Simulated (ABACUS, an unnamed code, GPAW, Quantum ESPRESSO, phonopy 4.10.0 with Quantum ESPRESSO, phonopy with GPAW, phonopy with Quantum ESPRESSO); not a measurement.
## Al3In (Fm-3m): zone-centre modes from displaced atoms

Is this structure of Al3In (Fm-3m) stable at the zone centre, and do the programs agree?

Method: DFT PBEsol, plane waves, GBRV ultrasoft pseudopotentials (first level), in Quantum ESPRESSO 7.5.

The structure was built from a prototype and need not be the compound's stable phase.

### Step 1. The structure

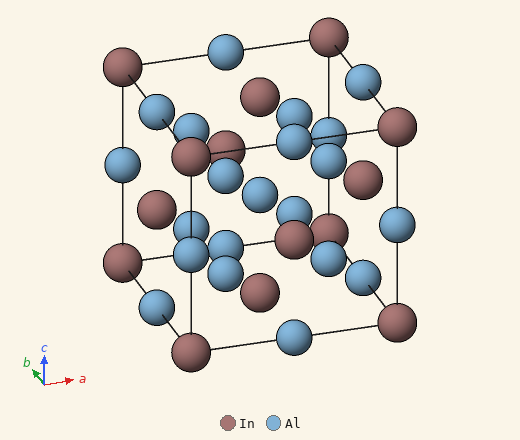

The cell as given, from a free direction (indium brown, aluminium light blue). This picture shows the conventional cell, with its axes. Some periodic images of atoms are drawn too.

Structure file:

```cif
data_structure
_symmetry_space_group_name_H-M 'P 1'
_symmetry_Int_Tables_number 1
_cell_length_a 4.6800
_cell_length_b 4.6800
_cell_length_c 4.6800
_cell_angle_alpha 60.000
_cell_angle_beta 60.000
_cell_angle_gamma 60.000
_cell_volume 72.48
loop_
_atom_site_label
_atom_site_type_symbol
_atom_site_fract_x
_atom_site_fract_y
_atom_site_fract_z
_atom_site_occupancy
In1 In 0.00000 0.00000 0.00000 1
Al2 Al 0.50000 0.50000 0.50000 1
Al3 Al 0.75000 0.75000 0.75000 1
Al4 Al 0.25000 0.25000 0.25000 1
```

### Step 2. A first look

A cheap run with smearing and empty bands tells whether the crystal has a gap, which sets the smearing width and the k meshes later on.

This step: DFT PBEsol, scalar-relativistic, plane waves, PAW; PAW set soft_1 (unnamed code).

Contents of input.yaml:

```yaml
crystal:
  lattice:
    - [-3.30924862, 0.0, 3.30924862]
    - [0.0, 3.30924862, 3.30924862]
    - [-3.30924862, 3.30924862, 0.0]
  atoms:
    - { symbol: In, position: [0.0, 0.0, 0.0] }
    - { symbol: Al, position: [0.5, 0.5, 0.5] }
    - { symbol: Al, position: [0.75, 0.75, 0.75] }
    - { symbol: Al, position: [0.25, 0.25, 0.25] }
kpoints:
  mp_grid: { grid: [6, 6, 6] }
hamiltonian:
  xc: pbesol
  pseudopotentials: { kind: paw, paw: { folder: soft_1 }, xc_functional: pbe }
scf:
  occupations: { method: gaussian, width: 0.1 }
output:
  forces: true
  stress: true
  eigenvalues: true
```

Launch:

```
$ dft run input.yaml --threads 2 --pin off --max-ram 5120MiB --backend cpu --events-out ev --progress --plain --runs-dir out
```

Numbers of over 12 decimals in the logs are rounded to 6 here.

Log:

```text
Engine: dft, x86_64-unknown-linux-gnu
Pseudopotentials: kind: paw
Pseudopotential: In, paw, valence charge 13, recommended cutoff 420 eV (normal), soft_1/In.paw
Pseudopotential: Al, paw, valence charge 3, recommended cutoff 420 eV (normal), soft_1/Al.paw
Functional definition: PBEsol
  exchange = pbesol_x
  correlation = pbesol_c
Crystal: 4 atoms, lattice volume = 72.480 Å³
Basis set: ecut = 420 eV, 1411 PW (Γ), exchange–correlation on 64×64×64 points (8 copies of the dense FFT grid, shifted against one another)
Bands: 15, of which v1, the nominal top of the filled ones, is band 11 counted from 1 (10 counted from 0)
Symmetry: 48 space group operations
Space group: Fm-3m (ITA 225), of the structure as read, at distance tolerance 4.2e-5 Å
k-points: 16 of 216
Non-local potential: In, projectors of the file, l = 0: 2, l = 1: 2, l = 2: 2, l = 3: 1
Non-local potential: Al, projectors of the file, l = 0: 2, l = 1: 2, l = 2: 1
[...]
E_smearing   = -0.015382  (= −TS)
  E_closure    = -0.000000  (closes the sum)
  Σ components = -7098.274686   (vs F -7098.274686, Δ=0.00e0)
--- Forces (eV/Å), atoms counted from 1 ---
  atom   1  In     0.00000000     0.00000000     0.00000000
  atom   2  Al    -0.00000000    -0.00000000    -0.00000000
  atom   3  Al    -0.00000000     0.00000000     0.00000000
  atom   4  Al    -0.00000000     0.00000000     0.00000000
  max |Σ_I F_I| component: 5.78e-19 eV/Å
--- Stress (GPa, compression-positive) ---
        3.411093       0.000000       0.000000
        0.000000       3.411093      -0.000000
       -0.000000      -0.000000       3.411093
  P = ⅓ Tr σ = 3.4111 GPa (34.111 kbar)
--- Band table (eV; the first three rows and the last of 16) ---
  k-point 0: bands = [... 7 lower, 8.3543, 8.3543, 8.8272, 8.8272, 8.8272, 8.8528, 8.9488, 10.8880]
  k-point 1: bands = [... 7 lower, 7.7139, 7.7139, 8.0345, 9.7517, 9.7517, 9.9385, 10.0328, 10.0328]
  k-point 2: bands = [... 7 lower, 7.4066, 7.4066, 7.7648, 8.5296, 8.5296, 8.7759, 11.8760, 11.8760]
  k-point 15: bands = [... 7 lower, 3.3327, 3.4684, 7.8289, 8.0343, 11.1550, 11.1725, 14.3840, 14.5334]
[key lines of the parts left out:]
SCF converged after 6 iterations
Free energy (F): -7098.274686 eV
Fermi energy:    9.332131 eV
```

Wall time 1 s (2 threads of Intel Xeon Platinum 8259CL at 2.50GHz (Skylake/Cascade Lake), shared host); peak memory 0.37 GiB.

Numbers from this step:

- pressure: 3.411 GPa
- volume per atom: 18.12 Å³
- gap on the k-mesh: 0 eV

No gap opens on this mesh, so smearing is kept; the start stands at 3.4 GPa.

### Step 3. The level's own cell, ABACUS PBEsol

A level has its own equilibrium cell, which is sought here; levels that aren't relaxed below take the first one's cell. Plane waves with PseudoDojo NC potentials: the basis doesn't move with the atoms and converges with the cutoff.

This step: DFT PBEsol, scalar-relativistic, plane waves, PseudoDojo norm-conserving pseudopotentials (ABACUS 3.10.1).

Contents of relax.py:

```python
import os
import numpy as np
from ase.io import read, write
import re
import subprocess
from ase.calculators.calculator import Calculator, all_changes
from ase.data import atomic_masses, atomic_numbers
from ase.units import Bohr, GPa
from ase.constraints import FixSymmetry
from ase.optimize import BFGS
from ase.filters import FrechetCellFilter

INPUT = """INPUT_PARAMETERS
calculation scf
basis_type pw
dft_functional pbesol
ecutwfc 73.0
pseudo_dir ../pseudo
smearing_method fd
smearing_sigma 0.00735
scf_thr 1e-10
scf_nmax 200
mixing_type broyden
mixing_beta 0.5
symmetry 1
cal_force 1
cal_stress 1
"""
KPT = "K_POINTS\n0\nGamma\n12 12 12 0 0 0\n"


class Abacus(Calculator):
    implemented_properties = ['energy', 'free_energy', 'forces', 'stress']

    def calculate(self, atoms=None, properties=None, system_changes=all_changes):
        super().calculate(atoms, properties, system_changes)
        a, d = self.atoms, self.directory
        elements = list(dict.fromkeys(a.symbols))
        stru = 'ATOMIC_SPECIES\n' + ''.join(f'{e} {atomic_masses[atomic_numbers[e]]:.4f} {e}.upf\n' for e in elements)
        stru += f'\nLATTICE_CONSTANT\n{1 / Bohr:.10f}\n\nLATTICE_VECTORS\n' + ''.join('%.10f %.10f %.10f\n' % tuple(v) for v in a.cell)
        stru += '\nATOMIC_POSITIONS\nDirect\n'
        for e in elements:
            x = a.get_scaled_positions(wrap=False)[a.symbols == e]
            stru += f'\n{e}\n0.0\n{len(x)}\n' + ''.join('%.10f %.10f %.10f 1 1 1\n' % tuple(v) for v in x)
        os.makedirs(d, exist_ok=True)
        for name, text in (('INPUT', INPUT), ('KPT', KPT), ('STRU', stru)):
            open(f'{d}/{name}', 'w').write(text)
        subprocess.run('abacus > abacus.out', shell=True, cwd=d, check=True)
        log = open(f'{d}/OUT.ABACUS/running_scf.log').read()
        if 'convergence has not been achieved' in log:
            raise RuntimeError('SCF not converged')
        rows = lambda head, n, k: np.array([l.split()[-3:] for l in log.split(head)[-1].split('\n') if len(l.split()) == k and re.search(r'\d\.\d', l)][:n], float)
        self.results['energy'] = self.results['free_energy'] = float(re.findall(r'!FINAL_ETOT_IS\s+(\S+)', log)[-1])
        self.results['forces'] = rows('TOTAL-FORCE (eV/Angstrom)', len(a), 4)
        if 'TOTAL-STRESS' in log:
            self.results['stress'] = -rows('TOTAL-STRESS (KBAR)', 3, 3).flat[[0, 4, 8, 5, 2, 1]] * 0.1 * GPa


def calculator(label):
    return Abacus(directory=label)

atoms = read('POSCAR')
atoms.set_constraint(FixSymmetry(atoms, symprec=1e-3))
atoms.calc = calculator('relax')
opt = BFGS(FrechetCellFilter(atoms), trajectory='relax.traj')
if not opt.run(fmax=0.002, steps=80):
    raise RuntimeError('relaxation not converged')
print('cell', atoms.cell.cellpar().round(4), 'volume per atom', round(atoms.get_volume() / len(atoms), 4))
```

Contents of POSCAR:

```
In Al
 1.0000000000000000
    -3.3092486200000000    0.0000000000000000    3.3092486200000000
     0.0000000000000000    3.3092486200000000    3.3092486200000000
    -3.3092486200000000    3.3092486200000000    0.0000000000000000
 In  Al 
   1   3
Direct
 -0.0000000000000000  0.0000000000000000 -0.0000000000000000
  0.5000000000000000  0.5000000000000000  0.5000000000000000
  0.7500000000000000  0.7500000000000000  0.7500000000000000
  0.2500000000000000  0.2500000000000000  0.2500000000000000
```

Launch:

```
$ OMP_NUM_THREADS=2 python relax.py
```

Log:

```text
Info: Local MPI proc number: 1,OpenMP thread number: 2,Total thread number: 2,Local thread limit: 96
```

The run was cut off at its time limit.

The time allotted to this level ran out, so this level gives no phonons.

### Step 4. Forces on displaced atoms, Quantum ESPRESSO PBEsol

At the zone centre all cells move alike, so single atoms of the unit cell are moved, by 0.02 Å along the few directions that symmetry leaves unlike. Plane waves with GBRV ultrasoft potentials: the basis doesn't move with the atoms and converges with the cutoff. No relaxation ended before, so this is the starting cell.

This step: DFT PBEsol, plane waves, GBRV ultrasoft pseudopotentials (Quantum ESPRESSO 7.5).

Contents of forces.py:

```python
import os
import numpy as np
from ase.io import read, write
from ase.calculators.espresso import Espresso, EspressoProfile
from glob import glob

def calculator(label):
    return Espresso(profile=EspressoProfile(command='mpirun -n 2 pw.x -nk 2', pseudo_dir=os.path.abspath('pseudo')), directory=label,
                    pseudopotentials={'In': 'In.upf', 'Al': 'Al.upf'}, kpts=(12, 12, 12),
                    input_data=dict(ecutwfc=40.0, ecutrho=240.0, occupations='smearing', smearing='fd', degauss=0.00735, conv_thr=1e-10,
                                    mixing_beta=0.7, electron_maxstep=200, tprnfor=True, tstress=False))

forces = []
for name in sorted(glob('POSCAR-*')):
    atoms = read(name, format='vasp')
    atoms.calc = calculator(name.replace('POSCAR', 'disp'))
    forces.append(atoms.get_forces())
    print(name, 'energy', round(atoms.get_potential_energy(), 6), 'eV  largest force', round(float(abs(forces[-1]).max()), 5), 'eV/A', flush=True)
np.save('forces.npy', np.array(forces))
```

POSCAR is that of step 3.

Contents of displace.py:

```python
import phonopy
from phonopy.interface.calculator import read_crystal_structure, write_supercells_with_displacements

cell, info = read_crystal_structure('POSCAR', interface_mode='vasp')
ph = phonopy.Phonopy(cell, supercell_matrix=[1, 1, 1], primitive_matrix='P')
ph.generate_displacements(distance=0.02)
write_supercells_with_displacements('vasp', ph.supercell, ph.supercells_with_displacements)
ph.save('phonopy_disp.yaml')
print(len(ph.supercells_with_displacements), 'displaced supercells of', len(ph.supercell), 'atoms')
```

Launch:

```
$ python displace.py
$ python forces.py
```

Log:

```text
POSCAR-001 energy -2083.231172 eV  largest force 0.06979 eV/A
POSCAR-002 energy -2083.231565 eV  largest force 0.04204 eV/A
POSCAR-003 energy -2083.231541 eV  largest force 0.04374 eV/A
```

The largest force components lie between 0.042 and 0.070 eV/Å.

### Step 5. Force constants by phonopy, Quantum ESPRESSO PBEsol

Forces over shifts give the constants, symmetry fills in the rest, and the drift of the forces is removed so that the acoustic modes vanish at Γ.

Contents of phonons.py:

```python
import numpy as np
import phonopy

ph = phonopy.load('phonopy_disp.yaml', produce_fc=False, is_nac=False)
f = np.load('forces.npy')
ph.forces = f - f.mean(axis=1, keepdims=True)
ph.produce_force_constants()
ph.symmetrize_force_constants()
ph.run_qpoints([[0, 0, 0]])
print('THz', np.round(ph.qpoints.frequencies[0], 3))
ph.set_irreps([0, 0, 0], degeneracy_tolerance=0.05)
ph.show_irreps()
```

Launch:

```
$ python phonons.py
```

Log:

```text
THz [-0.     0.     0.     4.681  4.681  4.681  5.102  5.102  5.102  6.747
  6.747  6.747]

-------------------------------
  Irreducible representations
-------------------------------
q-point: [0. 0. 0.]
Point group: m-3m
Point group at q-point: m-3m

Original rotation matrices:

     1         2         3         4         5         6
 --------  --------  --------  --------  --------  --------
  1  0  0  -1  0  0   1  1  1  -1 -1 -1   0  1  0   0 -1  0
  0  1  0   0 -1  0   0  0 -1   0  0  1   1  0  0  -1  0  0
  0  0  1   0  0 -1  -1  0  0   1  0  0  -1 -1 -1   1  1  1

     7         8         9        10        11        12
 --------  --------  --------  --------  --------  --------
  0  0 -1   0  0  1   0  0  1   0  0 -1  -1  0  0   1  0  0
  1  1  1  -1 -1 -1  -1 -1 -1   1  1  1   0 -1  0   0  1  0
  0 -1  0   0  1  0   1  0  0  -1  0  0   1  1  1  -1 -1 -1

    13        14        15        16        17        18
 --------  --------  --------  --------  --------  --------
 -1 -1 -1   1  1  1   0 -1  0   0  1  0   0  0  1   0  0 -1
  0  0  1   0  0 -1  -1  0  0   1  0  0   0  1  0   0 -1  0
  0  1  0   0 -1  0   0  0 -1   0  0  1  -1 -1 -1   1  1  1

    19        20        21        22        23        24
 --------  --------  --------  --------  --------  --------
 -1  0  0   1  0  0  -1 -1 -1   1  1  1   0 -1  0   0  1  0
  0  0 -1   0  0  1   1  0  0  -1  0  0   1  1  1  -1 -1 -1
  0 -1  0   0  1  0   0  0  1   0  0 -1  -1  0  0   1  0  0

    25        26        27        28        29        30
 --------  --------  --------  --------  --------  --------
  1  0  0  -1  0  0   1  1  1  -1 -1 -1   0  1  0   0 -1  0
 -1 -1 -1   1  1  1   0 -1  0   0  1  0   0  0  1   0  0 -1
  0  1  0   0 -1  0   0  0 -1   0  0  1   1  0  0  -1  0  0

    31        32        33        34        35        36
 --------  --------  --------  --------  --------  --------
  0  0 -1   0  0  1  -1 -1 -1   1  1  1   0 -1  0   0  1  0
[...]
37        38        39        40        41        42
 --------  --------  --------  --------  --------  --------
[...]
43        44        45        46        47        48
 --------  --------  --------  --------  --------  --------
[...]
Transformation matrix:

-0.500  0.000 -0.500
 0.000  0.500  0.500
 0.500  0.500  0.000

Rotation matrices after transformation matrix:

     E         i        C4        S4       C4^2       sgh
 --------  --------  --------  --------  --------  --------
[...]
C4        S4       C4^2       sgh       C2        sgd
 --------  --------  --------  --------  --------  --------
[...]
C4^2       sgh       C2        sgd       C3        S6
 --------  --------  --------  --------  --------  --------
[...]
C2        sgd       C3        S6        C4        S4
 --------  --------  --------  --------  --------  --------
[...]
C3        S6        C2        sgd       C3        S6
 --------  --------  --------  --------  --------  --------
[...]
C4        S4        C3        S6        C4        S4
 --------  --------  --------  --------  --------  --------
[...]
0  1  0   0 -1  0   0  0  1   0  0 -1   0  0  1   0  0 -1
  1  0  0  -1  0  0   1  0  0  -1  0  0   0 -1  0   0  1  0

    C3        S6        C2        sgd       C3        S6
 --------  --------  --------  --------  --------  --------
  0 -1  0   0  1  0  -1  0  0   1  0  0   0 -1  0   0  1  0
  0  0  1   0  0 -1   0  0  1   0  0 -1   0  0 -1   0  0  1
 -1  0  0   1  0  0   0  1  0   0 -1  0   1  0  0  -1  0  0

    C2        sgd       C3        S6        C4        S4
 --------  --------  --------  --------  --------  --------
 -1  0  0   1  0  0   0  1  0   0 -1  0   1  0  0  -1  0  0
  0  0 -1   0  0  1   0  0 -1   0  0  1   0  0 -1   0  0  1
  0 -1  0   0  1  0  -1  0  0   1  0  0   0  1  0   0 -1  0

Character table:

  1 (  -0.000): T1u
    ( 3,   0.0) ( 3, 180.0) ( 1,   0.0) ( 1, 180.0) ( 1, 180.0) ( 1,   0.0)
    ( 1,   0.0) ( 1, 180.0) ( 1, 180.0) ( 1,   0.0) ( 1, 180.0) ( 1,   0.0)
    ( 1, 180.0) ( 1,   0.0) ( 1, 180.0) ( 1,   0.0) ( 0,   0.0) ( 0,   0.0)
    ( 1, 180.0) ( 1,   0.0) ( 0,   0.0) ( 0,   0.0) ( 1,   0.0) ( 1, 180.0)
    ( 0,   0.0) ( 0,   0.0) ( 1, 180.0) ( 1,   0.0) ( 0,   0.0) ( 0,   0.0)
    ( 1,   0.0) ( 1, 180.0) ( 0,   0.0) ( 0,   0.0) ( 1,   0.0) ( 1, 180.0)
    ( 0,   0.0) ( 0,   0.0) ( 1, 180.0) ( 1,   0.0) ( 0,   0.0) ( 0,   0.0)
    ( 1, 180.0) ( 1,   0.0) ( 0,   0.0) ( 0,   0.0) ( 1,   0.0) ( 1, 180.0)

  4 (   4.681): T1u
    ( 3,   0.0) ( 3, 180.0) ( 1,   0.0) ( 1, 180.0) ( 1, 180.0) ( 1,   0.0)
    ( 1,   0.0) ( 1, 180.0) ( 1, 180.0) ( 1,   0.0) ( 1, 180.0) ( 1,   0.0)
    ( 1, 180.0) ( 1,   0.0) ( 1, 180.0) ( 1,   0.0) ( 0,   0.0) ( 0,   0.0)
    ( 1, 180.0) ( 1,   0.0) ( 0,   0.0) ( 0,   0.0) ( 1,   0.0) ( 1, 180.0)
    ( 0,   0.0) ( 0,   0.0) ( 1, 180.0) ( 1,   0.0) ( 0,   0.0) ( 0,   0.0)
    ( 1,   0.0) ( 1, 180.0) ( 0,   0.0) ( 0,   0.0) ( 1,   0.0) ( 1, 180.0)
    ( 0,   0.0) ( 0,   0.0) ( 1, 180.0) ( 1,   0.0) ( 0,   0.0) ( 0,   0.0)
    ( 1, 180.0) ( 1,   0.0) ( 0,   0.0) ( 0,   0.0) ( 1,   0.0) ( 1, 180.0)

  7 (   5.102): T2g
[...]
10 (   6.747): T1u
    ( 3,   0.0) ( 3, 180.0) ( 1,   0.0) ( 1, 180.0) ( 1, 180.0) ( 1,   0.0)
    ( 1,   0.0) ( 1, 180.0) ( 1, 180.0) ( 1,   0.0) ( 1, 180.0) ( 1,   0.0)
    ( 1, 180.0) ( 1,   0.0) ( 1, 180.0) ( 1,   0.0) ( 0,   0.0) ( 0,   0.0)
    ( 1, 180.0) ( 1,   0.0) ( 0,   0.0) ( 0,   0.0) ( 1,   0.0) ( 1, 180.0)
    ( 0,   0.0) ( 0,   0.0) ( 1, 180.0) ( 1,   0.0) ( 0,   0.0) ( 0,   0.0)
    ( 1,   0.0) ( 1, 180.0) ( 0,   0.0) ( 0,   0.0) ( 1,   0.0) ( 1, 180.0)
    ( 0,   0.0) ( 0,   0.0) ( 1, 180.0) ( 1,   0.0) ( 0,   0.0) ( 0,   0.0)
    ( 1, 180.0) ( 1,   0.0) ( 0,   0.0) ( 0,   0.0) ( 1,   0.0) ( 1, 180.0)
```

Worked out from the results:

```
highest optical zone-centre mode (no LO-TO term) : 225.1 cm⁻¹
lowest optical zone-centre mode                  : 156.1 cm⁻¹
```

No LO-TO term; unit eigenvectors of the mass-weighted matrix. Modes at Γ, with each element's share of the kinetic energy:

```
mode  frequency (cm⁻¹)  symmetry  In %  Al %
   1               0.0       T1u    59    41
   2               0.0       T1u    59    41
   3               0.0       T1u    59    41
   4             156.1       T1u    35    65
   5             156.1       T1u    35    65
   6             156.1       T1u    35    65
   7             170.2       T2g     0   100
   8             170.2       T2g     0   100
   9             170.2       T2g     0   100
  10             225.1       T1u     6    94
  11             225.1       T1u     6    94
  12             225.1       T1u     6    94
```

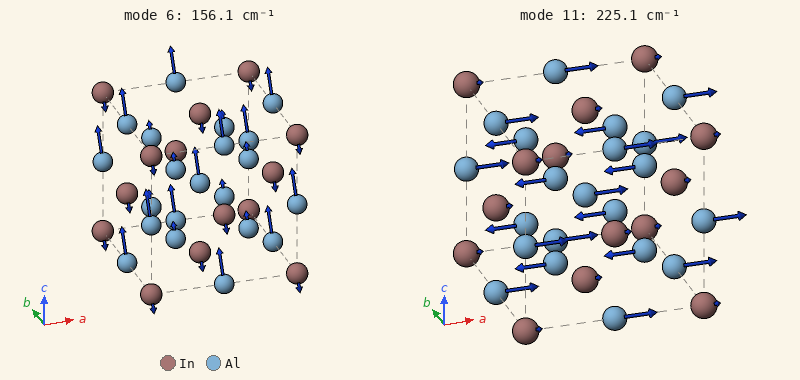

Displacement patterns of modes 6 and 11 at Γ; arrows are exaggerated. Some periodic images of atoms are drawn too.

The lowest optical mode at Γ lies at 156 cm⁻¹.

### Step 6. Relaxing the cell, GPAW LDA

A level has its own equilibrium cell, which is sought here; levels that aren't relaxed below take the first one's cell. Plane waves don't move with the atoms and converge with the cutoff; the PAW setups add fixed atomic parts.

This step: DFT LDA, scalar-relativistic, plane waves, GPAW PAW setups (GPAW 26.7.0).

Contents of relax.py:

```python
import os
import numpy as np
from ase.io import read, write
from gpaw import GPAW, PW, FermiDirac
from ase.constraints import FixSymmetry
from ase.optimize import BFGS
from ase.filters import FrechetCellFilter

def calculator(label):
    return GPAW(mode=PW(650), xc='LDA', kpts={'size': (12, 12, 12), 'gamma': True}, occupations=FermiDirac(0.1),
                convergence={'forces': 1e-4, 'density': 1e-7}, maxiter=200, txt=label + '.txt')

atoms = read('POSCAR')
atoms.set_constraint(FixSymmetry(atoms, symprec=1e-3))
atoms.calc = calculator('relax')
opt = BFGS(FrechetCellFilter(atoms), trajectory='relax.traj')
if not opt.run(fmax=0.002, steps=80):
    raise RuntimeError('relaxation not converged')
print('cell', atoms.cell.cellpar().round(4), 'volume per atom', round(atoms.get_volume() / len(atoms), 4))
```

POSCAR is that of step 4.

Launch:

```
$ mpirun -n 2 gpaw python relax.py
```

Log:

```text
[clock times left out]
Step          Energy          fmax
BFGS:    0      -15.223222        0.254069
BFGS:    1      -15.225875        0.232298
BFGS:    2      -15.239792        0.009155
BFGS:    3      -15.239817        0.000348
cell [ 4.7317  4.7317  4.7317 60.     60.     60.    ] volume per atom 18.7272
cell [ 4.7317  4.7317  4.7317 60.     60.     60.    ] volume per atom 18.7272
```

The steps of the relaxation:

```
step  energy less that of the first step (eV)  volume (Å³)
   1                                   0.0000        72.48
   2                                  -0.0027        72.68
   3                                  -0.0166        74.82
   4                                  -0.0166        74.91
```

```
conventional cell, symmetrised  before  after  change
                         a (Å)   6.618  6.692  +1.1 %
                         b (Å)   6.618  6.692  +1.1 %
                         c (Å)   6.618  6.692  +1.1 %
              volume (Å³/atom)   18.12  18.73  +3.4 %
```

Final coordinates:

```cif
data_structure
_symmetry_space_group_name_H-M 'P 1'
_symmetry_Int_Tables_number 1
_cell_length_a 4.7317
_cell_length_b 4.7317
_cell_length_c 4.7317
_cell_angle_alpha 60.000
_cell_angle_beta 60.000
_cell_angle_gamma 60.000
_cell_volume 74.91
loop_
_atom_site_label
_atom_site_type_symbol
_atom_site_fract_x
_atom_site_fract_y
_atom_site_fract_z
_atom_site_occupancy
In1 In 0.00000 0.00000 0.00000 1
Al2 Al 0.50000 0.50000 0.50000 1
Al3 Al 0.75000 0.75000 0.75000 1
Al4 Al 0.25000 0.25000 0.25000 1
```

Numbers from this step:

```yaml
volume_per_atom: 18.73 Å³
```

Its volume is 3.4 % above that of the first level. The cutoff is raised for this step, since the stress converges more slowly than the forces and a low one would shrink the cell.

[end of part 1 of 2]

[Host names and launcher messages were left out of these logs when they were recorded.]

[Logs are printed without paths, hosts, clocks, repeated set-up lines and the standing remarks that a program may print on its own settings, such as how far it seeks lower states.]

[Hosts, paths, dates, database ids (printed as entryN), source tags and the programs' standing remarks are cut or masked in the printed files.]
